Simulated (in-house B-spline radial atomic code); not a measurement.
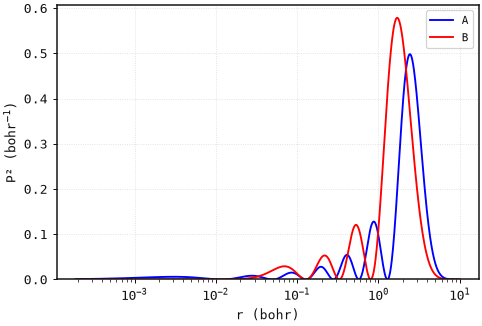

The Sg⁺ ion in the configuration [Rn] 5f14 6d3 7s2 (high spin). Method: scalar-relativistic (spin-free one-electron X2C) CAM-B3LYP, spin-polarised, spherical density, exact exchange averaged over the configuration, Fermi nucleus, basis-set limit; computed with an in-house B-spline radial code. Radial functions and radii carry no picture-change correction.

The plot shows the radial probability densities P² of 7s up and 6d up.

Which curve belongs to which orbital?

Answer. A is 7s up; B is 6d up. 6d up: outer maximum at 1.71 bohr, ⟨r⟩ = 2.13 bohr, 3 nodes, eigenvalue −15.0 eV; 7s up: outer maximum at 2.44 bohr, ⟨r⟩ = 2.78 bohr, 6 nodes, eigenvalue −16.6 eV.

Run time: the calculation behind this took 6.9 s of wall time on one thread (processor not recorded).
